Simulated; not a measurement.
# Molecular dynamics, with input and output: SnH₂Cl₂O₂ (part 1 of 2)

- system: SnH₂Cl₂O₂
- method: RKS PBE-D4/def2-SVP

It belongs to a series of runs on one base structure; here: dynamics from the start.

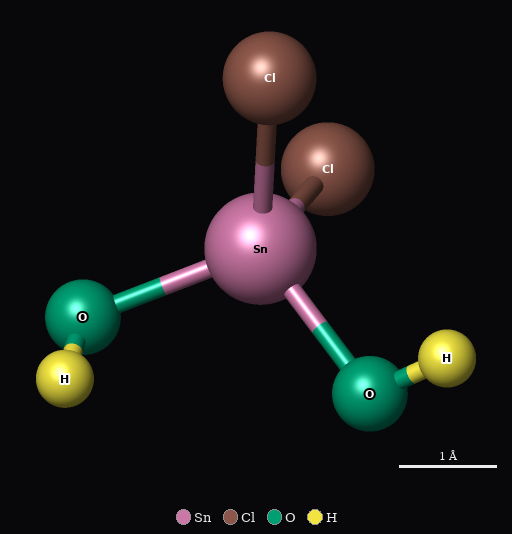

Fig. 1: The input geometry (ball-and-stick view, seen at a tilt). Sticks mark near contacts.

**Results in brief**

```tsv
quantity	value
outcome	finished
mean temperature over the second half	157 K
trajectory	150 steps, 75 fs
ensemble	nvt_nose_hoover
temperature in the input	300.0 K
time step	0.5 fs
potential energy (last step)	−34980.6629 eV
mean-field energy (last step)	−34980.4595 eV
largest force (length of the vector) (last step)	1.476 eV/Å
hardware	2 threads of Arm Neoverse V1, 24 GiB of memory available, shared host
wall time	4.2 min (CPU time 8.2 min)
peak memory	0.14 GiB
```

**Notes**

So short a trajectory is not equilibrated. The temperature stays far from the 300 K of the thermostat over the second half: the run isn't equilibrated.

**The input**
```yaml
crystal:
  periodic: [false, false, false]
  atoms:
    - { symbol: Sn, position_ang: [-0.064073, 0.008766, 0.017653] }
    - { symbol: Cl, position_ang: [-0.049538, 0.063785, 2.37589] }
    - { symbol: Cl, position_ang: [2.152765, -0.087257, -0.737319] }
    - { symbol: O, position_ang: [-0.867699, 1.635731, -0.787417] }
    - { symbol: H, position_ang: [-1.84201, 1.532712, -0.782247] }
    - { symbol: O, position_ang: [-1.157301, -1.549395, -0.574402] }
    - { symbol: H, position_ang: [-1.004743, -2.300741, 0.034541] }
basis:
  gaussian: { orbitals: def2-SVP }
hamiltonian:
  xc: pbe
  dispersion: d4
md:
  timestep: 0.5
  n_steps: 150
  ensemble: nvt_nose_hoover
  temperature: 300.0
  initial_velocities: maxwell_boltzmann
  seed: 853788
  nose_hoover: { tau: 300.0, chain_length: 5 }
  masses: [{ species: H, mass: 10.0 }]
```

Launch command:
```bash
dft run input.yaml --threads 2 --pin off --max-ram 3072MiB --backend cpu --events-out ev --progress --plain --runs-dir out
```

**What the program printed**
```
Engine: dft, aarch64-unknown-linux-gnu
Functional definition: PBE
  parameter kappa = 0.804
  parameter beta = 0.06672455060314922
  exchange = pbe_x(kappa = kappa, mu = beta*pi^2/3)
  correlation = pbe_c(beta = beta)
1083 factors; their error is unknown
mean field evaluation 1: about -34968.6367 eV, gradient 8.0e1 eV
mean field evaluation 2: about -34824.7521 eV, gradient 2.3e2 eV
mean field evaluation 4: about -34979.2523 eV, gradient 2.2e1 eV
mean field evaluation 8: about -34980.6542 eV, gradient 1.0e-1 eV
mean field evaluation 16: about -34980.6194 eV, gradient 3.2e-4 eV
mean field -34980.61937467 eV, -1285.5140513037 hartree, gradient 5.3e-5 eV, S^2 0.000000; 0 other end points of the search recorded, 0 dependent functions left out
the calculation of the forces begins
reference -34980.61941221 eV, -1285.5140526831 hartree; 37, 37 occupied and 63, 63 virtual orbitals, 1083 factors
md step     0: t =     0.00 fs  T =   300.0 K  F+E_penalty+E_count = -34980.82304336 eV  E_kin = 0.193890 eV  conserved = -34980.62915336 eV  (27 SCF iters)
these checks for a lower state are left out or cut short: starts, cluster_reference, orbital_swaps, neighbouring_geometries, increment
1083 factors; their error is unknown
mean field -34980.61871383 eV, -1285.5140270184 hartree, gradient 6.1e-5 eV, S^2 0.000000; 0 other end points of the search recorded, 0 dependent functions left out
the calculation of the forces begins
reference -34980.61875140 eV, -1285.5140283988 hartree; 37, 37 occupied and 63, 63 virtual orbitals, 1083 factors
md step     1: t =     0.50 fs  T =   298.8 K  F+E_penalty+E_count = -34980.82224280 eV  E_kin = 0.193094 eV  conserved = -34980.62914900 eV  (28 SCF iters)
[... from here on the SCF iterations and repeated set-up lines of each step are left out, up to the last step ...]
md step     2: t =     1.00 fs  T =   295.3 K  F+E_penalty+E_count = -34980.81998094 eV  E_kin = 0.190841 eV  conserved = -34980.62914007 eV  (28 SCF iters)
md step     3: t =     1.50 fs  T =   289.8 K  F+E_penalty+E_count = -34980.81639386 eV  E_kin = 0.187267 eV  conserved = -34980.62912736 eV  (28 SCF iters)
md step     4: t =     2.00 fs  T =   282.5 K  F+E_penalty+E_count = -34980.81167811 eV  E_kin = 0.182566 eV  conserved = -34980.62911194 eV  (28 SCF iters)
md step     5: t =     2.50 fs  T =   273.8 K  F+E_penalty+E_count = -34980.80607456 eV  E_kin = 0.176980 eV  conserved = -34980.62909489 eV  (28 SCF iters)
md step     6: t =     3.00 fs  T =   264.2 K  F+E_penalty+E_count = -34980.79985129 eV  E_kin = 0.170775 eV  conserved = -34980.62907712 eV  (28 SCF iters)
md step     7: t =     3.50 fs  T =   254.1 K  F+E_penalty+E_count = -34980.79328695 eV  E_kin = 0.164228 eV  conserved = -34980.62905978 eV  (28 SCF iters)
md step     8: t =     4.00 fs  T =   243.9 K  F+E_penalty+E_count = -34980.78665450 eV  E_kin = 0.157612 eV  conserved = -34980.62904393 eV  (28 SCF iters)
md step     9: t =     4.50 fs  T =   233.9 K  F+E_penalty+E_count = -34980.78020643 eV  E_kin = 0.151178 eV  conserved = -34980.62903007 eV  (28 SCF iters)
md step    10: t =     5.00 fs  T =   224.6 K  F+E_penalty+E_count = -34980.77416338 eV  E_kin = 0.145147 eV  conserved = -34980.62901885 eV  (28 SCF iters)
md step    11: t =     5.50 fs  T =   216.1 K  F+E_penalty+E_count = -34980.76870407 eV  E_kin = 0.139697 eV  conserved = -34980.62901072 eV  (28 SCF iters)
md step    12: t =     6.00 fs  T =   208.8 K  F+E_penalty+E_count = -34980.76395796 eV  E_kin = 0.134957 eV  conserved = -34980.62900579 eV  (27 SCF iters)
md step    13: t =     6.50 fs  T =   202.7 K  F+E_penalty+E_count = -34980.76000141 eV  E_kin = 0.131003 eV  conserved = -34980.62900442 eV  (24 SCF iters)
md step    14: t =     7.00 fs  T =   197.8 K  F+E_penalty+E_count = -34980.75685498 eV  E_kin = 0.127856 eV  conserved = -34980.62900657 eV  (23 SCF iters)
md step    15: t =     7.50 fs  T =   194.2 K  F+E_penalty+E_count = -34980.75448430 eV  E_kin = 0.125481 eV  conserved = -34980.62901188 eV  (23 SCF iters)
md step    16: t =     8.00 fs  T =   191.5 K  F+E_penalty+E_count = -34980.75280356 eV  E_kin = 0.123794 eV  conserved = -34980.62902007 eV  (27 SCF iters)
md step    17: t =     8.50 fs  T =   189.8 K  F+E_penalty+E_count = -34980.75168098 eV  E_kin = 0.122663 eV  conserved = -34980.62903066 eV  (27 SCF iters)
md step    18: t =     9.00 fs  T =   188.6 K  F+E_penalty+E_count = -34980.75094698 eV  E_kin = 0.121919 eV  conserved = -34980.62904315 eV  (27 SCF iters)
md step    19: t =     9.50 fs  T =   187.8 K  F+E_penalty+E_count = -34980.75040407 eV  E_kin = 0.121365 eV  conserved = -34980.62905653 eV  (29 SCF iters)
md step    20: t =    10.00 fs  T =   186.9 K  F+E_penalty+E_count = -34980.74983991 eV  E_kin = 0.120790 eV  conserved = -34980.62907005 eV  (27 SCF iters)
md step    21: t =    10.50 fs  T =   185.6 K  F+E_penalty+E_count = -34980.74904097 eV  E_kin = 0.119982 eV  conserved = -34980.62908291 eV  (27 SCF iters)
md step    22: t =    11.00 fs  T =   183.7 K  F+E_penalty+E_count = -34980.74780732 eV  E_kin = 0.118740 eV  conserved = -34980.62909387 eV  (27 SCF iters)
md step    23: t =    11.50 fs  T =   180.9 K  F+E_penalty+E_count = -34980.74596898 eV  E_kin = 0.116897 eV  conserved = -34980.62910211 eV  (27 SCF iters)
md step    24: t =    12.00 fs  T =   176.9 K  F+E_penalty+E_count = -34980.74340019 eV  E_kin = 0.114328 eV  conserved = -34980.62910654 eV  (27 SCF iters)
md step    25: t =    12.50 fs  T =   171.7 K  F+E_penalty+E_count = -34980.74003371 eV  E_kin = 0.110965 eV  conserved = -34980.62910672 eV  (28 SCF iters)
md step    26: t =    13.00 fs  T =   165.3 K  F+E_penalty+E_count = -34980.73587071 eV  E_kin = 0.106810 eV  conserved = -34980.62910244 eV  (28 SCF iters)
md step    27: t =    13.50 fs  T =   157.7 K  F+E_penalty+E_count = -34980.73098653 eV  E_kin = 0.101939 eV  conserved = -34980.62909341 eV  (28 SCF iters)
md step    28: t =    14.00 fs  T =   149.3 K  F+E_penalty+E_count = -34980.72553199 eV  E_kin = 0.096502 eV  conserved = -34980.62907996 eV  (28 SCF iters)
md step    29: t =    14.50 fs  T =   140.4 K  F+E_penalty+E_count = -34980.71972735 eV  E_kin = 0.090719 eV  conserved = -34980.62906287 eV  (28 SCF iters)
md step    30: t =    15.00 fs  T =   131.3 K  F+E_penalty+E_count = -34980.71384973 eV  E_kin = 0.084865 eV  conserved = -34980.62904332 eV  (23 SCF iters)
md step    31: t =    15.50 fs  T =   122.6 K  F+E_penalty+E_count = -34980.70821400 eV  E_kin = 0.079254 eV  conserved = -34980.62902284 eV  (23 SCF iters)
md step    32: t =    16.00 fs  T =   114.8 K  F+E_penalty+E_count = -34980.70314839 eV  E_kin = 0.074212 eV  conserved = -34980.62900318 eV  (23 SCF iters)
md step    33: t =    16.50 fs  T =   108.4 K  F+E_penalty+E_count = -34980.69896671 eV  E_kin = 0.070052 eV  conserved = -34980.62898617 eV  (23 SCF iters)
md step    34: t =    17.00 fs  T =   103.7 K  F+E_penalty+E_count = -34980.69593998 eV  E_kin = 0.067042 eV  conserved = -34980.62897344 eV  (23 SCF iters)
md step    35: t =    17.50 fs  T =   101.2 K  F+E_penalty+E_count = -34980.69427050 eV  E_kin = 0.065384 eV  conserved = -34980.62896632 eV  (23 SCF iters)
md step    36: t =    18.00 fs  T =   100.9 K  F+E_penalty+E_count = -34980.69407149 eV  E_kin = 0.065190 eV  conserved = -34980.62896558 eV  (23 SCF iters)
md step    37: t =    18.50 fs  T =   102.9 K  F+E_penalty+E_count = -34980.69535477 eV  E_kin = 0.066472 eV  conserved = -34980.62897138 eV  (23 SCF iters)
md step    38: t =    19.00 fs  T =   107.0 K  F+E_penalty+E_count = -34980.69802826 eV  E_kin = 0.069139 eV  conserved = -34980.62898326 eV  (23 SCF iters)
md step    39: t =    19.50 fs  T =   113.0 K  F+E_penalty+E_count = -34980.70190348 eV  E_kin = 0.073003 eV  conserved = -34980.62900013 eV  (23 SCF iters)
md step    40: t =    20.00 fs  T =   120.4 K  F+E_penalty+E_count = -34980.70671257 eV  E_kin = 0.077797 eV  conserved = -34980.62902070 eV  (23 SCF iters)
md step    41: t =    20.50 fs  T =   128.7 K  F+E_penalty+E_count = -34980.71213148 eV  E_kin = 0.083201 eV  conserved = -34980.62904294 eV  (28 SCF iters)
md step    42: t =    21.00 fs  T =   137.5 K  F+E_penalty+E_count = -34980.71780862 eV  E_kin = 0.088864 eV  conserved = -34980.62906479 eV  (29 SCF iters)
md step    43: t =    21.50 fs  T =   146.1 K  F+E_penalty+E_count = -34980.72339458 eV  E_kin = 0.094438 eV  conserved = -34980.62908480 eV  (27 SCF iters)
md step    44: t =    22.00 fs  T =   154.1 K  F+E_penalty+E_count = -34980.72856857 eV  E_kin = 0.099605 eV  conserved = -34980.62910142 eV  (28 SCF iters)
md step    45: t =    22.50 fs  T =   161.1 K  F+E_penalty+E_count = -34980.73306181 eV  E_kin = 0.104096 eV  conserved = -34980.62911367 eV  (28 SCF iters)
md step    46: t =    23.00 fs  T =   166.7 K  F+E_penalty+E_count = -34980.73667400 eV  E_kin = 0.107711 eV  conserved = -34980.62912099 eV  (28 SCF iters)
md step    47: t =    23.50 fs  T =   170.7 K  F+E_penalty+E_count = -34980.73928304 eV  E_kin = 0.110329 eV  conserved = -34980.62912322 eV  (28 SCF iters)
md step    48: t =    24.00 fs  T =   173.2 K  F+E_penalty+E_count = -34980.74084779 eV  E_kin = 0.111909 eV  conserved = -34980.62912062 eV  (28 SCF iters)
md step    49: t =    24.50 fs  T =   174.0 K  F+E_penalty+E_count = -34980.74140441 eV  E_kin = 0.112484 eV  conserved = -34980.62911370 eV  (28 SCF iters)
md step    50: t =    25.00 fs  T =   173.5 K  F+E_penalty+E_count = -34980.74105785 eV  E_kin = 0.112160 eV  conserved = -34980.62910333 eV  (28 SCF iters)
md step    51: t =    25.50 fs  T =   171.9 K  F+E_penalty+E_count = -34980.73996926 eV  E_kin = 0.111097 eV  conserved = -34980.62909070 eV  (28 SCF iters)
md step    52: t =    26.00 fs  T =   169.4 K  F+E_penalty+E_count = -34980.73834012 eV  E_kin = 0.109495 eV  conserved = -34980.62907629 eV  (28 SCF iters)
md step    53: t =    26.50 fs  T =   166.5 K  F+E_penalty+E_count = -34980.73639757 eV  E_kin = 0.107580 eV  conserved = -34980.62906140 eV  (28 SCF iters)
md step    54: t =    27.00 fs  T =   163.4 K  F+E_penalty+E_count = -34980.73437724 eV  E_kin = 0.105587 eV  conserved = -34980.62904713 eV  (28 SCF iters)
md step    55: t =    27.50 fs  T =   160.5 K  F+E_penalty+E_count = -34980.73250772 eV  E_kin = 0.103743 eV  conserved = -34980.62903419 eV  (28 SCF iters)
md step    56: t =    28.00 fs  T =   158.2 K  F+E_penalty+E_count = -34980.73099694 eV  E_kin = 0.102256 eV  conserved = -34980.62902334 eV  (28 SCF iters)
md step    57: t =    28.50 fs  T =   156.7 K  F+E_penalty+E_count = -34980.73002001 eV  E_kin = 0.101300 eV  conserved = -34980.62901516 eV  (28 SCF iters)
md step    58: t =    29.00 fs  T =   156.3 K  F+E_penalty+E_count = -34980.72970937 eV  E_kin = 0.101007 eV  conserved = -34980.62901010 eV  (28 SCF iters)
md step    59: t =    29.50 fs  T =   157.0 K  F+E_penalty+E_count = -34980.73014737 eV  E_kin = 0.101460 eV  conserved = -34980.62900848 eV  (28 SCF iters)
md step    60: t =    30.00 fs  T =   158.9 K  F+E_penalty+E_count = -34980.73136134 eV  E_kin = 0.102686 eV  conserved = -34980.62901042 eV  (28 SCF iters)
md step    61: t =    30.50 fs  T =   161.9 K  F+E_penalty+E_count = -34980.73332143 eV  E_kin = 0.104655 eV  conserved = -34980.62901589 eV  (28 SCF iters)
md step    62: t =    31.00 fs  T =   166.0 K  F+E_penalty+E_count = -34980.73594110 eV  E_kin = 0.107281 eV  conserved = -34980.62902469 eV  (28 SCF iters)
md step    63: t =    31.50 fs  T =   170.9 K  F+E_penalty+E_count = -34980.73908042 eV  E_kin = 0.110424 eV  conserved = -34980.62903646 eV  (29 SCF iters)
md step    64: t =    32.00 fs  T =   176.2 K  F+E_penalty+E_count = -34980.74255239 eV  E_kin = 0.113898 eV  conserved = -34980.62905079 eV  (28 SCF iters)
md step    65: t =    32.50 fs  T =   181.8 K  F+E_penalty+E_count = -34980.74613145 eV  E_kin = 0.117478 eV  conserved = -34980.62906668 eV  (28 SCF iters)
md step    66: t =    33.00 fs  T =   187.1 K  F+E_penalty+E_count = -34980.74956629 eV  E_kin = 0.120914 eV  conserved = -34980.62908347 eV  (28 SCF iters)
md step    67: t =    33.50 fs  T =   191.8 K  F+E_penalty+E_count = -34980.75259343 eV  E_kin = 0.123944 eV  conserved = -34980.62910000 eV  (28 SCF iters)
md step    68: t =    34.00 fs  T =   195.4 K  F+E_penalty+E_count = -34980.75495438 eV  E_kin = 0.126309 eV  conserved = -34980.62911513 eV  (28 SCF iters)
md step    69: t =    34.50 fs  T =   197.7 K  F+E_penalty+E_count = -34980.75641379 eV  E_kin = 0.127775 eV  conserved = -34980.62912772 eV  (28 SCF iters)
md step    70: t =    35.00 fs  T =   198.3 K  F+E_penalty+E_count = -34980.75677811 eV  E_kin = 0.128151 eV  conserved = -34980.62913657 eV  (28 SCF iters)
md step    71: t =    35.50 fs  T =   197.0 K  F+E_penalty+E_count = -34980.75591409 eV  E_kin = 0.127303 eV  conserved = -34980.62914097 eV  (28 SCF iters)
md step    72: t =    36.00 fs  T =   193.7 K  F+E_penalty+E_count = -34980.75376353 eV  E_kin = 0.125174 eV  conserved = -34980.62913969 eV  (28 SCF iters)
md step    73: t =    36.50 fs  T =   188.4 K  F+E_penalty+E_count = -34980.75035674 eV  E_kin = 0.121795 eV  conserved = -34980.62913272 eV  (28 SCF iters)
md step    74: t =    37.00 fs  T =   181.5 K  F+E_penalty+E_count = -34980.74581679 eV  E_kin = 0.117288 eV  conserved = -34980.62911968 eV  (28 SCF iters)
md step    75: t =    37.50 fs  T =   173.1 K  F+E_penalty+E_count = -34980.74035962 eV  E_kin = 0.111868 eV  conserved = -34980.62910138 eV  (28 SCF iters)
md step    76: t =    38.00 fs  T =   163.8 K  F+E_penalty+E_count = -34980.73428334 eV  E_kin = 0.105833 eV  conserved = -34980.62907897 eV  (28 SCF iters)
md step    77: t =    38.50 fs  T =   154.0 K  F+E_penalty+E_count = -34980.72794984 eV  E_kin = 0.099542 eV  conserved = -34980.62905410 eV  (28 SCF iters)
md step    78: t =    39.00 fs  T =   144.5 K  F+E_penalty+E_count = -34980.72175822 eV  E_kin = 0.093393 eV  conserved = -34980.62902883 eV  (28 SCF iters)
md step    79: t =    39.50 fs  T =   135.8 K  F+E_penalty+E_count = -34980.71611228 eV  E_kin = 0.087786 eV  conserved = -34980.62900541 eV  (28 SCF iters)
md step    80: t =    40.00 fs  T =   128.6 K  F+E_penalty+E_count = -34980.71138517 eV  E_kin = 0.083094 eV  conserved = -34980.62898604 eV  (23 SCF iters)
md step    81: t =    40.50 fs  T =   123.2 K  F+E_penalty+E_count = -34980.70788494 eV  E_kin = 0.079622 eV  conserved = -34980.62897259 eV  (23 SCF iters)
md step    82: t =    41.00 fs  T =   120.0 K  F+E_penalty+E_count = -34980.70582537 eV  E_kin = 0.077584 eV  conserved = -34980.62896635 eV  (23 SCF iters)
md step    83: t =    41.50 fs  T =   119.3 K  F+E_penalty+E_count = -34980.70530579 eV  E_kin = 0.077078 eV  conserved = -34980.62896788 eV  (23 SCF iters)
md step    84: t =    42.00 fs  T =   120.8 K  F+E_penalty+E_count = -34980.70630245 eV  E_kin = 0.078080 eV  conserved = -34980.62897684 eV  (23 SCF iters)
md step    85: t =    42.50 fs  T =   124.5 K  F+E_penalty+E_count = -34980.70867326 eV  E_kin = 0.080452 eV  conserved = -34980.62899223 eV  (29 SCF iters)
md step    86: t =    43.00 fs  T =   129.9 K  F+E_penalty+E_count = -34980.71217430 eV  E_kin = 0.083949 eV  conserved = -34980.62901229 eV  (23 SCF iters)
md step    87: t =    43.50 fs  T =   136.6 K  F+E_penalty+E_count = -34980.71648688 eV  E_kin = 0.088257 eV  conserved = -34980.62903490 eV  (23 SCF iters)
md step    88: t =    44.00 fs  T =   143.9 K  F+E_penalty+E_count = -34980.72125082 eV  E_kin = 0.093017 eV  conserved = -34980.62905777 eV  (23 SCF iters)
md step    89: t =    44.50 fs  T =   151.4 K  F+E_penalty+E_count = -34980.72610006 eV  E_kin = 0.097865 eV  conserved = -34980.62907878 eV  (28 SCF iters)
md step    90: t =    45.00 fs  T =   158.5 K  F+E_penalty+E_count = -34980.73069646 eV  E_kin = 0.102466 eV  conserved = -34980.62909614 eV  (28 SCF iters)
md step    91: t =    45.50 fs  T =   164.8 K  F+E_penalty+E_count = -34980.73475804 eV  E_kin = 0.106537 eV  conserved = -34980.62910858 eV  (28 SCF iters)
md step    92: t =    46.00 fs  T =   170.0 K  F+E_penalty+E_count = -34980.73807941 eV  E_kin = 0.109876 eV  conserved = -34980.62911533 eV  (28 SCF iters)
md step    93: t =    46.50 fs  T =   173.9 K  F+E_penalty+E_count = -34980.74054357 eV  E_kin = 0.112363 eV  conserved = -34980.62911646 eV  (28 SCF iters)
md step    94: t =    47.00 fs  T =   176.3 K  F+E_penalty+E_count = -34980.74212382 eV  E_kin = 0.113973 eV  conserved = -34980.62911226 eV  (28 SCF iters)
md step    95: t =    47.50 fs  T =   177.6 K  F+E_penalty+E_count = -34980.74287841 eV  E_kin = 0.114762 eV  conserved = -34980.62910356 eV  (28 SCF iters)
md step    96: t =    48.00 fs  T =   177.7 K  F+E_penalty+E_count = -34980.74293832 eV  E_kin = 0.114861 eV  conserved = -34980.62909143 eV  (28 SCF iters)
md step    97: t =    48.50 fs  T =   177.1 K  F+E_penalty+E_count = -34980.74249054 eV  E_kin = 0.114454 eV  conserved = -34980.62907707 eV  (28 SCF iters)
md step    98: t =    49.00 fs  T =   176.0 K  F+E_penalty+E_count = -34980.74175897 eV  E_kin = 0.113764 eV  conserved = -34980.62906184 eV  (28 SCF iters)
md step    99: t =    49.50 fs  T =   174.9 K  F+E_penalty+E_count = -34980.74098398 eV  E_kin = 0.113031 eV  conserved = -34980.62904680 eV  (28 SCF iters)
md step   100: t =    50.00 fs  T =   174.1 K  F+E_penalty+E_count = -34980.74040347 eV  E_kin = 0.112491 eV  conserved = -34980.62903308 eV  (28 SCF iters)
md step   101: t =    50.50 fs  T =   173.9 K  F+E_penalty+E_count = -34980.74023503 eV  E_kin = 0.112361 eV  conserved = -34980.62902150 eV  (28 SCF iters)
md step   102: t =    51.00 fs  T =   174.6 K  F+E_penalty+E_count = -34980.74066160 eV  E_kin = 0.112824 eV  conserved = -34980.62901304 eV  (28 SCF iters)
md step   103: t =    51.50 fs  T =   176.4 K  F+E_penalty+E_count = -34980.74181889 eV  E_kin = 0.114014 eV  conserved = -34980.62900800 eV  (28 SCF iters)
md step   104: t =    52.00 fs  T =   179.5 K  F+E_penalty+E_count = -34980.74378776 eV  E_kin = 0.116012 eV  conserved = -34980.62900671 eV  (28 SCF iters)
md step   105: t =    52.50 fs  T =   183.9 K  F+E_penalty+E_count = -34980.74658895 eV  E_kin = 0.118840 eV  conserved = -34980.62900911 eV  (28 SCF iters)
md step   106: t =    53.00 fs  T =   189.5 K  F+E_penalty+E_count = -34980.75018206 eV  E_kin = 0.122458 eV  conserved = -34980.62901526 eV  (28 SCF iters)
md step   107: t =    53.50 fs  T =   196.1 K  F+E_penalty+E_count = -34980.75446685 eV  E_kin = 0.126765 eV  conserved = -34980.62902488 eV  (29 SCF iters)
md step   108: t =    54.00 fs  T =   203.6 K  F+E_penalty+E_count = -34980.75928809 eV  E_kin = 0.131607 eV  conserved = -34980.62903741 eV  (28 SCF iters)
md step   109: t =    54.50 fs  T =   211.6 K  F+E_penalty+E_count = -34980.76444343 eV  E_kin = 0.136782 eV  conserved = -34980.62905222 eV  (28 SCF iters)
md step   110: t =    55.00 fs  T =   219.8 K  F+E_penalty+E_count = -34980.76969349 eV  E_kin = 0.142052 eV  conserved = -34980.62906855 eV  (28 SCF iters)
md step   111: t =    55.50 fs  T =   227.7 K  F+E_penalty+E_count = -34980.77477437 eV  E_kin = 0.147153 eV  conserved = -34980.62908550 eV  (28 SCF iters)
```
